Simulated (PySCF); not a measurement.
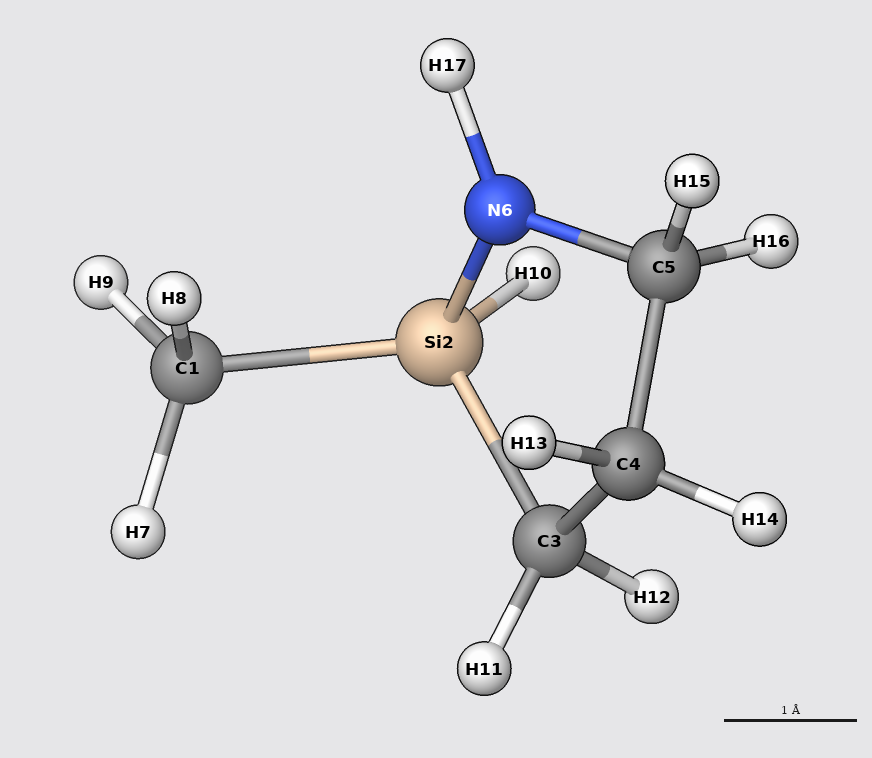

Numbered structure. Geometry: a distorted geometry made from a computed GFN2-xTB structure, not a minimum.

Estimate the angles C1–Si2–C3, C1–Si2–H10, Si2–C1–H7, Si2–C1–H9, Si2–C3–H11, C3–Si2–N6, C3–Si2–H10, C4–C5–N6, C4–C5–H15, C5–C4–H13, C5–N6–H17, N6–C5–H15.

| angle | degrees |
| --- | --- |
| C1–Si2–C3 | 110.5 |
| C1–Si2–H10 | 119.2 |
| Si2–C1–H7 | 112.4 |
| Si2–C1–H9 | 118.7 |
| Si2–C3–H11 | 127.6 |
| C3–Si2–N6 | 90.5 |
| C3–Si2–H10 | 116.2 |
| C4–C5–N6 | 103.3 |
| C4–C5–H15 | 114.0 |
| C5–C4–H13 | 99.1 |
| C5–N6–H17 | 119.7 |
| N6–C5–H15 | 106.8 |

Timing: the PBE0/pcSseg-1 NMR shielding run behind this (17 atoms in its input) needed 21 s of wall time on one thread (processor not recorded).
